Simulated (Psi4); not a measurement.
Run report: AsH$_{2}$, geometry relaxation (part 1 of 2)

AsH$_{2}$, multiplicity 2, computed with r2SCAN/def2-SVP, UKS, dispersion D4 (Psi4 1.11).

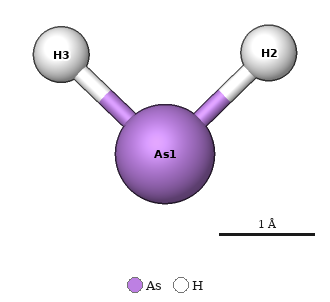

*The input geometry (ball-and-stick view, seen on its broad side; atoms are numbered from 1 in the order of the input).*

Bond lengths as drawn: As–H 1.53 Å.

**Results in brief**

| quantity | value |
| --- | --- |
| outcome | converged |
| total energy | −2236.752008 hartree |
| dispersion energy | −0.000156 hartree |
| basis functions | 42 |
| ⟨S²⟩ | 0.755 |
| dipole moment | 0.48 D |
| hardware | 1 thread of AMD EPYC (Zen 3), 128 GiB of memory available, shared host |
| wall time | 15 s |
| peak memory | 0.41 GiB |

**Input (ash2.inp)**
```
memory 1600 mb

molecule mol {
  0 2
  As    -0.758180     0.464170     1.848200
  H     -0.937310     1.940600     1.510000
  H     -2.193680     0.141230     1.446500
  symmetry c1
}

set {
  reference uks
  geom_maxiter 50
}

E = optimize('r2scan-d4/def2-SVP')
```

Run as:
```bash
psi4 ash2.inp ash2.out -n 1
```

**The program's output**
```
Psi4 1.11 release

gradient() will perform analytic gradient computation.

   => Loading Basis Set <=

    Name: DEF2-SVP
    Role: ORBITAL
    Keyword: BASIS

   => R2SCAN-D4(BJ,EEQ)ATM: Empirical Dispersion <=

        a1 =       0.515592
        a2 =       5.773429
       alp =      16.000000
        s6 =       1.000000
        s8 =       0.601875
        s9 =       1.000000
        ga =       3.000000
        gc =       2.000000
        wf =       6.000000

         ---------------------------------------------------------
                                   SCF
                              UKS Reference
                        1 Threads,   1525 MiB Core
         ---------------------------------------------------------

  ==> Geometry <==

    Molecular point group: c1
    Full point group: Cs

    Geometry (in Angstrom), charge = 0, multiplicity = 2:

       Center              X                  Y                   Z               Mass
    ------------   -----------------  -----------------  -----------------  -----------------
         AS           0.023104632440    -0.015354794094    -0.000000000000    74.921594570000
         H           -0.251198517582     1.485001871398     0.000000000000     1.007825032230
         H           -1.466397145326    -0.343528281191     0.000000000000     1.007825032230

  Running in c1 symmetry.

  Rotational constants: A =      7.65961  B =      6.94023  C =      3.64110 [cm^-1]
  Rotational constants: A = 229629.22913  B = 208062.72032  C = 109157.32432 [MHz]
  Nuclear repulsion =   23.139737346050239

  Charge       = 0
  Multiplicity = 2
  Electrons    = 35
  Nalpha       = 18
  Nbeta        = 17

  ==> Algorithm <==

  SCF Algorithm Type is DF.
  DIIS enabled.
  MOM disabled.
  Fractional occupation disabled.
  Guess Type is SAD.
  Energy threshold   = 1.00e-08
  Density threshold  = 1.00e-08
  Integral threshold = 1.00e-12

  ==> Primary Basis <==

  Basis Set: DEF2-SVP
    Blend: DEF2-SVP
    Number of shells: 18
    Number of basis functions: 42
    Number of Cartesian functions: 45
    Spherical Harmonics?: true
    Max angular momentum: 2

  ==> DFT Potential <==

   => LibXC <=

    Version 7.1.2

   => Composite Functional: R2SCAN-D4BJEEQATM <=

    r2SCAN Meta-GGA XC Functional  (0.1021/acs.jpclett.0c02405)

    Deriv               =              1
    GGA                 =           TRUE
    Meta                =           TRUE

    Exchange Hybrid     =          FALSE
    MP2 Hybrid          =          FALSE

   => Exchange Functionals <=

    1.0000   XC_MGGA_X_R2SCAN

   => Correlation Functionals <=

    1.0000   XC_MGGA_C_R2SCAN

   => LibXC Density Thresholds  <==

    XC_MGGA_C_R2SCAN:  1.00E-15
    XC_MGGA_X_R2SCAN:  1.00E-11

   => Molecular Quadrature <=

    Radial Scheme          =       TREUTLER
    Pruning Scheme         =           NONE
    Nuclear Scheme         =       TREUTLER

    Blocking Scheme        =         OCTREE
    BS radius alpha        =              1
    Pruning alpha          =              1
    Radial Points          =             75
    Spherical Points       =            302
    Total Points           =          64922
    Total Blocks           =            542
    Max Points             =            256
    Max Functions          =             42
    Weights Tolerance      =       1.00E-15

   => Loading Basis Set <=

    Name: (DEF2-SVP AUX)
    Role: JKFIT
    Keyword: DF_BASIS_SCF

  ==> Integral Setup <==

  DFHelper Memory: AOs need 0.005 GiB; user supplied 0.946 GiB.
  SCF_SUBTYPE=INCORE selected. In-core MEM_DF algorithm will be used.
  Using in-core AOs.

  ==> MemDFJK: Density-Fitted J/K Matrices <==

    J tasked:                   Yes
    K tasked:                    No
    wK tasked:                   No
    Memory [MiB]:               968
    Algorithm:                 Core
    Schwarz Cutoff:           1E-12
    Mask sparsity (%):       0.0000
    Fitting Condition:        1E-10

   => Auxiliary Basis Set <=

  Basis Set: (DEF2-SVP AUX)
    Blend: DEF2-UNIVERSAL-JKFIT
    Number of shells: 72
    Number of basis functions: 302
    Number of Cartesian functions: 411
    Spherical Harmonics?: true
    Max angular momentum: 5

  Cached 100.0% of DFT collocation blocks in 0.172 [GiB].

  Minimum eigenvalue in the overlap matrix is 2.5880510005E-02.
  Reciprocal condition number of the overlap matrix is 7.2570252844E-03.
    Using symmetric orthogonalization.

  ==> Pre-Iterations <==

  SCF Guess: Superposition of Atomic Densities via on-the-fly atomic UHF (no occupation information).

   -------------------------
    Irrep   Nso     Nmo
   -------------------------
     A         42      42
   -------------------------
    Total      42      42
   -------------------------

  ==> Iterations <==

                           Total Energy        Delta E     RMS |[F,P]|

   @DF-UKS iter SAD: -2233.62548889191339   -2.23363e+03   0.00000e+00
   @DF-UKS iter   1: -2235.66598783956078   -2.04050e+00   5.46551e-02 DIIS/ADIIS
   @DF-UKS iter   2: -2234.86989631318920    7.96092e-01   8.28369e-02 DIIS/ADIIS
   @DF-UKS iter   3: -2236.74123581062577   -1.87134e+00   5.63203e-03 DIIS/ADIIS
   @DF-UKS iter   4: -2236.75175052785653   -1.05147e-02   4.01254e-04 DIIS/ADIIS
   @DF-UKS iter   5: -2236.75193287088632   -1.82343e-04   1.35198e-04 DIIS/ADIIS
   @DF-UKS iter   6: -2236.75195244202041   -1.95711e-05   1.77623e-05 DIIS
   @DF-UKS iter   7: -2236.75195297534901   -5.33329e-07   6.00626e-06 DIIS
   @DF-UKS iter   8: -2236.75195306728165   -9.19326e-08   1.17967e-06 DIIS
   @DF-UKS iter   9: -2236.75195307325612   -5.97447e-09   1.88218e-07 DIIS
   @DF-UKS iter  10: -2236.75195307336799   -1.11868e-10   1.90854e-08 DIIS
   @DF-UKS iter  11: -2236.75195307336935   -1.36424e-12   2.68440e-09 DIIS
  Energy and wave function converged.

  ==> Post-Iterations <==

   Electrons on quadrature grid:
      Nalpha   =   18.0000023909 ; deviation = 2.391e-06
      Nbeta    =   17.0000025039 ; deviation = 2.504e-06
      Ntotal   =   35.0000048948 ; deviation = 4.895e-06

   @Spin Contamination Metric:   5.414322122E-03
   @S^2 Expected:                7.500000000E-01
   @S^2 Observed:                7.554143221E-01
   @S   Expected:                5.000000000E-01
   @S   Observed:                5.000000000E-01

    Orbital Energies [Eh]
    ---------------------

    Alpha Occupied:

       1A   -425.203109     2A    -53.624582     3A    -47.895512
       4A    -47.893614     5A    -47.892702     6A     -6.933383
       7A     -4.974930     8A     -4.971454     9A     -4.967874
      10A     -1.550428    11A     -1.549427    12A     -1.546706
      13A     -1.545160    14A     -1.543175    15A     -0.596927
      16A     -0.345791    17A     -0.280535    18A     -0.222858

    Alpha Virtual:

      19A      0.005963    20A      0.033005    21A      0.210493
      22A      0.326907    23A      0.354839    24A      0.377264
      25A      0.383875    26A      0.385691    27A      0.419020
      28A      0.542545    29A      0.570221    30A      0.669816
      31A      0.857999    32A      1.433942    33A      1.508987
      34A      1.587326    35A      1.686388    36A      1.986870
      37A      2.007349    38A      2.736974    39A      2.741430
      40A      2.787829    41A      2.815735    42A      2.943588

    Beta Occupied:

       1A   -425.201080     2A    -53.624587     3A    -47.893188
       4A    -47.892509     5A    -47.892311     6A     -6.931650
       7A     -4.970489     8A     -4.970390     9A     -4.966935
      10A     -1.544856    11A     -1.544356    12A     -1.544279
      13A     -1.541605    14A     -1.541551    15A     -0.563560
      16A     -0.340432    17A     -0.268229

    Beta Virtual:

      18A     -0.131160    19A      0.012459    20A      0.047957
      21A      0.259326    22A      0.328507    23A      0.366928
      24A      0.391720    25A      0.427793    26A      0.430001
      27A      0.471473    28A      0.552710    29A      0.572907
      30A      0.692929    31A      0.859755    32A      1.420163
      33A      1.501122    34A      1.582935    35A      1.674144
      36A      1.980193    37A      1.996837    38A      2.750070
      39A      2.754280    40A      2.793678    41A      2.824352
      42A      2.946403

    Final Occupation by Irrep:
              A
    DOCC [    17 ]
    SOCC [     1 ]
    NA   [    18 ]
    NB   [    17 ]

  @DF-UKS Final Energy: -2236.75195307336935

   => Energetics <=

    Nuclear Repulsion Energy =             23.1397373460502394
    One-Electron Energy =               -3161.2774277286871438
    Two-Electron Energy =                 985.1585078423636332
    DFT Exchange-Correlation Energy =     -83.7726144720173522
    Empirical Dispersion Energy =          -0.0001560610789973
    VV10 Nonlocal Energy =                  0.0000000000000000
    Total Energy =                      -2236.7519530733693500

  UHF NO Occupations:
  HONO-2 :   16  A 1.9995754
  HONO-1 :   17  A 1.9979160
  HONO-0 :   18  A 1.0000000
  LUNO+0 :   19  A 0.0020840
  LUNO+1 :   20  A 0.0004246
  LUNO+2 :   21  A 0.0001728
  LUNO+3 :   22  A 0.0000139

Computation Completed

Properties will be evaluated at   0.000000,   0.000000,   0.000000 [a0]

Properties computed using the SCF density matrix

 Multipole Moments:

 ------------------------------------------------------------------------------------
     Multipole            Electronic (a.u.)      Nuclear  (a.u.)        Total (a.u.)
 ------------------------------------------------------------------------------------

 L = 1.  Multiply by 2.5417464519 to convert [e a0] to [Debye]
 Dipole X            :          1.6436480           -1.8049583           -0.1613103
 Dipole Y            :         -1.0923295            1.1995327            0.1072032
 Dipole Z            :         -0.0000000            0.0000000           -0.0000000
 Magnitude           :                                                    0.1936841

 ------------------------------------------------------------------------------------

	total time  =          7 seconds =       0.12 minutes

         ------------------------------------------------------------
                                   SCF GRAD
         ------------------------------------------------------------

  ==> Geometry <==

    Molecular point group: c1
    Full point group: Cs

    Geometry (in Angstrom), charge = 0, multiplicity = 2:

       Center              X                  Y                   Z               Mass
    ------------   -----------------  -----------------  -----------------  -----------------
         AS           0.023104632440    -0.015354794094    -0.000000000000    74.921594570000
         H           -0.251198517582     1.485001871398     0.000000000000     1.007825032230
         H           -1.466397145326    -0.343528281191     0.000000000000     1.007825032230

  Nuclear repulsion =   23.139737346050243

  ==> Basis Set <==

  Basis Set: DEF2-SVP
    Blend: DEF2-SVP
    Number of shells: 18
    Number of basis functions: 42
    Number of Cartesian functions: 45
    Spherical Harmonics?: true
    Max angular momentum: 2

  ==> DFJKGrad: Density-Fitted SCF Gradients <==

    Gradient:                    1
    J tasked:                  Yes
    K tasked:                   No
    wK tasked:                  No
    Integrals threads:           1
    Memory [MiB]:             1144
    Schwarz Cutoff:          1E-12
    Fitting Condition:       1E-10

   => Auxiliary Basis Set <=

  Basis Set: (DEF2-SVP AUX)
    Blend: DEF2-UNIVERSAL-JKFIT
    Number of shells: 72
    Number of basis functions: 302
    Number of Cartesian functions: 411
    Spherical Harmonics?: true
    Max angular momentum: 5

  ==> DFT Potential <==

   => LibXC <=

    Version 7.1.2

   => Composite Functional: R2SCAN-D4BJEEQATM <=

    r2SCAN Meta-GGA XC Functional  (0.1021/acs.jpclett.0c02405)

    Deriv               =              1
    GGA                 =           TRUE
    Meta                =           TRUE

    Exchange Hybrid     =          FALSE
    MP2 Hybrid          =          FALSE

   => Exchange Functionals <=

    1.0000   XC_MGGA_X_R2SCAN

   => Correlation Functionals <=

    1.0000   XC_MGGA_C_R2SCAN

   => LibXC Density Thresholds  <==

    XC_MGGA_C_R2SCAN:  1.00E-15
    XC_MGGA_X_R2SCAN:  1.00E-11

   => Molecular Quadrature <=

    Radial Scheme          =       TREUTLER
    Pruning Scheme         =           NONE
    Nuclear Scheme         =       TREUTLER

    Blocking Scheme        =         OCTREE
    BS radius alpha        =              1
    Pruning alpha          =              1
    Radial Points          =             75
    Spherical Points       =            302
    Total Points           =          64922
    Total Blocks           =            542
    Max Points             =            256
    Max Functions          =             42
    Weights Tolerance      =       1.00E-15

  -Total Gradient:
     Atom            X                  Y                   Z
    ------   -----------------  -----------------  -----------------
       1       -0.000842937285     0.000560300874     0.000000000001
       2        0.001673391502    -0.000698598083     0.000000000000
       3        0.001292044416    -0.001272264651     0.000000000000

	total time  =          0 seconds =       0.00 minutes

    			-----------------------------------------

    			 OPTKING 3.0: for geometry optimizations

    			        with contributions from

    			-----------------------------------------

	                            ===> Fragment 1 <==

	 Z (Atomic Numbers)          Masses                          Geom
	      33.000000            74.921595          0.04366143 -0.02901636 -0.00000000
	       1.000000             1.007825         -0.47469640  2.80624683  0.00000000
	       1.000000             1.007825         -2.77108900 -0.64917437  0.00000000

	 - Coordinate -           - BOHR/RAD -       - ANG/DEG -
	 R(1,2)           =         2.882258           1.525225
	 R(1,3)           =         2.882259           1.525226
	 B(2,1,3)         =         1.606828          92.064449

	        --- Internal Coordinate Step in ANG or DEG, aJ/ANG or AJ/DEG ---
	-------------------------------------------------------------------------------
	           Coordinate      Previous         Force          Change          New
	           ----------      --------        ------          ------        ------
	               R(1,2)       1.52523        0.00328        0.00133       1.52656
	               R(1,3)       1.52523        0.00328        0.00133       1.52656
	             B(2,1,3)      92.06445       -0.00020       -0.93801      91.12644
	-------------------------------------------------------------------------------

	                                 ==> Convergence Check <==

	Measures of convergence in internal coordinates in au.

	Criteria marked as inactive (o), active & met (*), and active & unmet ( ).
```
